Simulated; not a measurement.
# BiP: relaxing a made-up structure, part 2 of 2

Starting from a made-up structure for BiP, the aim is the relaxed cell, its shortest contacts and, where a second run follows, its electronic structure.

DFT, PBE, plane-wave PAW, files of the set soft_1, scalar-relativistic, no spin, cell and ions relaxed at zero pressure; PAW set soft_1 (the session's first sound run).

So far: The structure; Relaxation of the guess. The relaxed cell has a = 5.850 Å (conventional setting).

### Step 3. Electronic structure of the relaxed cell

With the geometry fixed, one more self-consistent run, with a narrower smearing and the mesh shown in its input, gives the bands, and its pressure, and its forces where symmetry allows any, show how far the geometry depends on these settings.

This step: DFT, PBE, plane-wave PAW, files of the set soft_1, scalar-relativistic, no spin, bands and density of states at the relaxed cell; PAW set soft_1.

Input file input.yaml:

```yaml
crystal:
  lattice:
    - [0.0, 2.9249666433, 2.9249666433]
    - [2.9249666433, 0.0, 2.9249666433]
    - [2.9249666433, 2.9249666433, 0.0]
  atoms:
    - { symbol: Bi, position: [0.5, 0.5, 0.5] }
    - { symbol: P, position: [0.0, 0.0, 0.0] }
kpoints:
  mp_grid: { grid: [10, 10, 10] }
  band_path:
    path:
      - [[0.0, 0.0, 0.0], [0.5, 0.0, 0.5], [0.5, 0.25, 0.75], [0.375, 0.375, 0.75], [0.0, 0.0, 0.0], [0.5, 0.5, 0.5], [0.625, 0.25, 0.625], [0.5, 0.25, 0.75], [0.5, 0.5, 0.5], [0.375, 0.375, 0.75]]
      - [[0.625, 0.25, 0.625], [0.5, 0.0, 0.5]]
    npoints: 8
scf:
  occupations: { method: fermi_dirac, width: 0.03 }
  n_extra_bands: 6
hamiltonian:
  xc: pbe
  pseudopotentials: { kind: paw, paw: { folder: soft_1 } }
output:
  forces: true
  stress: true
  write_bands: true
  dos: { projected: true }
  write_density: true
  write_potential: true
  elf: true
  volumetric_format: npy
```

Command:

```bash
$ dft run input.yaml --threads 4 --pin off --max-ram 8192MiB --backend cpu --events-out ev --progress --plain --runs-dir out
```

Numbers of over 12 decimals in the logs are rounded to 6 here.

Log:

```text
[...]
Crystal: 2 atoms, lattice volume = 50.049 Å³
Basis set: ecut = 420 eV, 941 PW (Γ), exchange–correlation on 60×60×60 points (8 copies of the dense FFT grid, shifted against one another)
Bands: 16, of which v1, the nominal top of the filled ones, is band 10 counted from 1 (9 counted from 0)
Symmetry: 48 space group operations
[...]
k-points: 47 of 1000
[...]
SCF iter   1: F=—  HF=-13154.961106 eV  |F-HF|=—  |Δ(HF+E_count)|=         —  Δρ=3.09e-2  dr2=1.03e0  ethr=3.10e-3  ⟨swp⟩=6.5  Hψ=4713  notcnv=0
[...]
SCF iter   6: F=-13154.703550 eV  HF=-13154.703550 eV  |F-HF|=6.71e-8  |Δ(HF+E_count)|=   1.08e-5  Δρ=1.02e-5  dr2=2.63e-8  ethr=5.00e-10  ⟨swp⟩=15.3  Hψ=6919  notcnv=0
SCF 1 converged in 6 iterations: F = -13154.703550 eV  dr2 = 2.63e-8
  Residual-converged pass: ⟨swp⟩=1.1  Hψ=944  notcnv=0  max |occ|·‖R‖ = 7.1e-9 eV (tolerance 1.0e-8 eV)  dr2=2.63e-8  dr2_onsite=1.30e-9  max |Δocc| = 5.9e-14
[...]
NSCF: frozen V_eff on 82 k-points
SCF converged after 6 iterations
Free energy (F): -13154.703550 eV
[...]
Internal energy: -13154.703012 eV  (E = F + TS)
E sigma→0 (E₀):  -13154.703281 eV
Entropy (-TS):   -0.000539 eV (-0.269 meV/atom)
Fermi energy:    10.030413 eV
[...]
--- Stress (GPa, compression-positive) ---
       -0.016991      -0.000000       0.000000
        0.000000      -0.016991       0.000000
       -0.000000       0.000000      -0.016991
  P = ⅓ Tr σ = -0.0170 GPa (-0.170 kbar)
--- Band table (eV; the first three rows and the last of 47) ---
  k-point 0: bands = [... 6 lower, 4.3388, 8.2919, 8.2919, 8.2919, 13.9512, 13.9512, 13.9512, 15.5676, ... 2 higher]
  k-point 1: bands = [... 6 lower, 3.8965, 8.3204, 8.3204, 8.5236, 13.3419, 13.3863, 13.3863, 15.5231, ... 2 higher]
  k-point 2: bands = [... 6 lower, 2.8623, 8.4177, 8.4177, 8.9530, 12.2932, 12.3362, 12.3362, 15.7016, ... 2 higher]
  k-point 46: bands = [... 6 lower, 0.5175, 4.6945, 5.3482, 8.9858, 11.6600, 14.4043, 15.6574, 16.5802, ... 2 higher]
```

It took 0.83 s on 4 threads of Intel Xeon Platinum 8488C (Sapphire Rapids), shared host; peak memory 0.4 GiB.

Reading the cycles: dr2 is the Hartree energy of the density residual (eV), the measure of convergence; HF is the Harris–Foulkes estimate of the energy, which meets the free energy F at convergence.

This step gave:

| Item | Value |
| --- | --- |
| free energy | -13154.7036 eV |
| energy at zero smearing | -13154.7033 eV |
| smearing term TS | 5.39e-4 eV |
| Fermi energy | 10.03 eV |
| gap by band count | 0.04250 eV |
| pressure | -0.01699 GPa |

From bands.tsv. The electronic bands at the labelled points (eV, zero at the valence top; v1 is the highest filled band, c1 the lowest empty one):

| point | v4 | v3 | v2 | v1 | c1 | c2 | c3 | c4 |
| --- | --- | --- | --- | --- | --- | --- | --- | --- |
| Γ | -5.69 | -1.73 | -1.73 | -1.73 | 3.93 | 3.93 | 3.93 | 5.54 |
| X | -8.38 | -5.93 | -3.69 | -3.69 | 2.62 | 5.59 | 5.59 | 6.82 |
| W | -9.65 | -5.02 | -5.02 | -0.30 | 0.82 | 5.04 | 5.04 | 7.17 |
| K | -9.55 | -5.45 | -3.08 | -2.83 | 3.42 | 3.51 | 5.03 | 5.95 |
| Γ | -5.69 | -1.73 | -1.73 | -1.73 | 3.93 | 3.93 | 3.93 | 5.54 |
| L | -10.42 | -0.91 | -0.91 | 0.00 | 0.04 | 0.06 | 0.06 | 8.86 |
| U | -9.55 | -5.45 | -3.08 | -2.83 | 3.42 | 3.51 | 5.03 | 5.95 |
| W | -9.65 | -5.02 | -5.02 | -0.30 | 0.82 | 5.04 | 5.04 | 7.17 |
| L | -10.42 | -0.91 | -0.91 | 0.00 | 0.04 | 0.06 | 0.06 | 8.86 |
| K | -9.55 | -5.45 | -3.08 | -2.83 | 3.42 | 3.51 | 5.03 | 5.95 |
| jump to U | -9.55 | -5.45 | -3.08 | -2.83 | 3.42 | 3.51 | 5.03 | 5.95 |
| X | -8.38 | -5.93 | -3.69 | -3.69 | 2.62 | 5.59 | 5.59 | 6.82 |

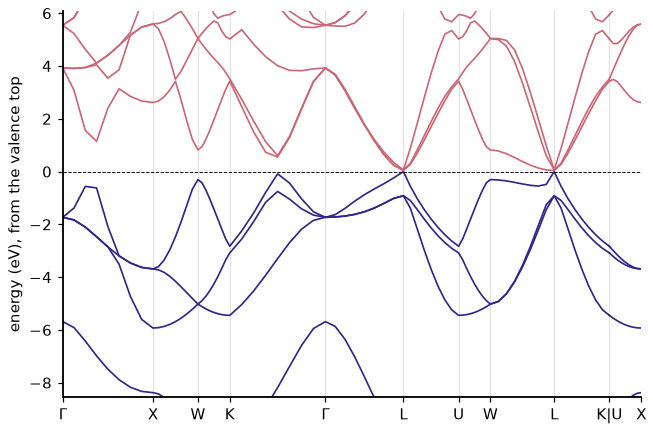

Electronic bands along the path; lines of filled and empty bands in two colours.

Counts of states for the cell as run, both spins, by energy window (eV from the valence-band top):

```csv
from,to,total
-8,-7,0.21
-7,-6,0.07
-6,-5,0.29
-5,-4,0.77
-4,-3,1.34
-3,-2,1.41
-2,-1,1.39
-1,0,0.80
0,1,0.65
1,2,1.21
2,3,1.17
3,4,1.56
4,5,1.17
```

A further 13.7 states lie below the table's range.

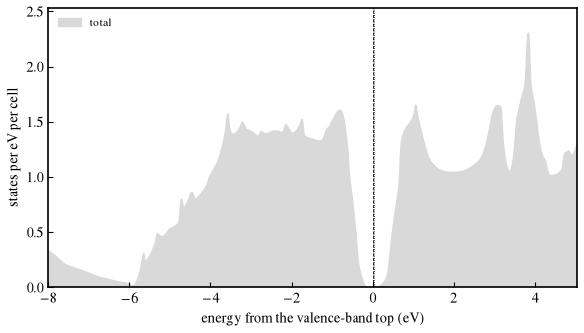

Total density of states, smoothed over about 0.04 eV. The dotted line marks the lowest empty level found on the path.

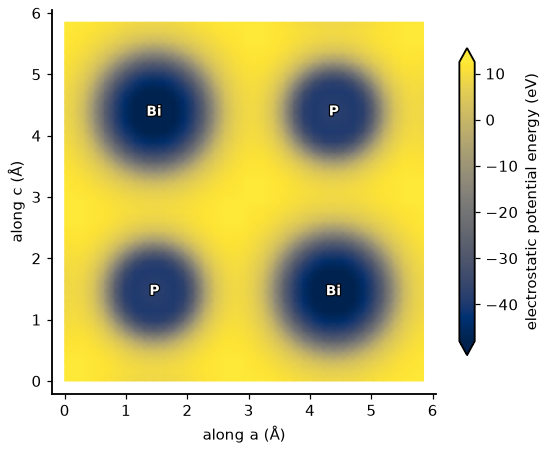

Electrostatic potential energy in the ac plane of the conventional cell at fractional y = 0.000, with atoms of Bi and P within 0.2 Å of it. With pseudopotentials it is smooth inside the atoms' cores, unlike the true potential. The map starts off the cell's origin, so that atoms lie inside it.

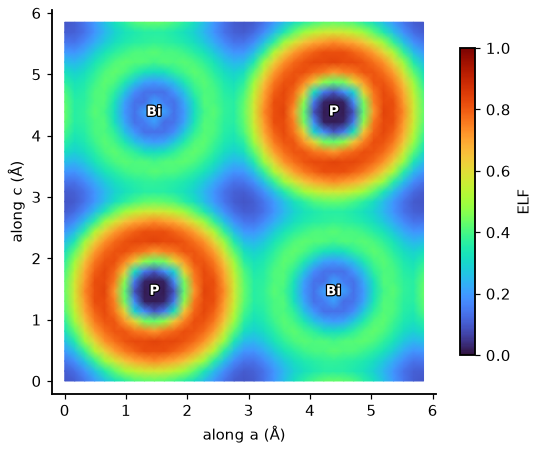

ELF in the ac plane of the conventional cell at fractional y = 0.000, with atoms of Bi and P within 0.2 Å of it. It is the smooth field of the valence electrons, not physical close to the nuclei. The map starts off the cell's origin, so that atoms lie inside it.

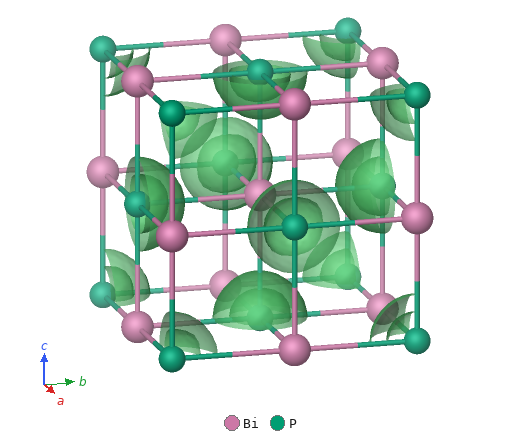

Surface of ELF = 0.76.

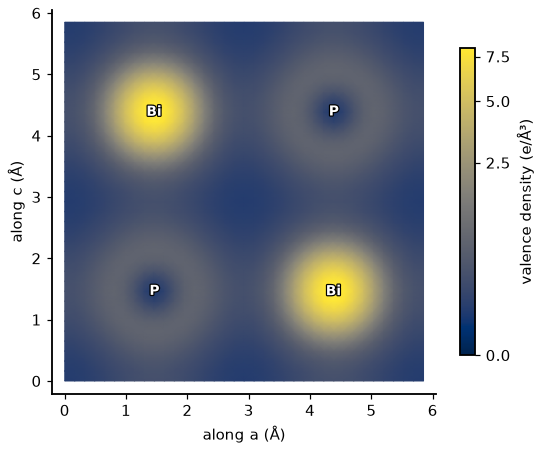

Valence density in the ac plane of the conventional cell at fractional y = 0.000, with atoms of Bi and P within 0.2 Å of it. It is the smooth field of the valence electrons, not physical close to the nuclei. The map starts off the cell's origin, so that atoms lie inside it. The colour scale is stretched toward low values.

### Step 4. Results

* space group, relaxed: Fm-3m
* conventional cell: a = 5.850, b = 5.850, c = 5.850 Å; α = 90.0°, β = 90.0°, γ = 90.0°
* volume per atom: 25.02 Å³ (guess 23.91)

What this shows: BiP relaxes to Fm-3m with a = 5.850, b = 5.850 and c = 5.850 Å. The guessed volume was 4 % too small. The space group Fm-3m was held in the relaxation, so the end point is a stationary structure within it and may be a saddle against distortions or other arrangements. It has a direct Kohn–Sham gap of 0.04 eV, which semilocal functionals understate. On the 10×10×10 mesh with the narrower smearing (relaxed on 8×8×8) the forces vanish, as symmetry may demand, and the largest stress component is 0.017 GPa, within the relaxation's thresholds of 0.015 eV/Å and 0.05 GPa. The cutoff wasn't tested. Spin-orbit coupling is left out, which can matter for elements this heavy. No dispersion term is used, so weakly bound directions may come out too long. Nothing here tests whether the compound is stable against decomposition.

[Logs are printed without paths, hosts, clocks, repeated set-up lines and the standing remarks that a program may print on its own settings, such as how far it seeks lower states.]

[Hosts, paths, dates, database ids (printed as entryN), source tags and the programs' standing remarks are cut or masked in the printed files.]
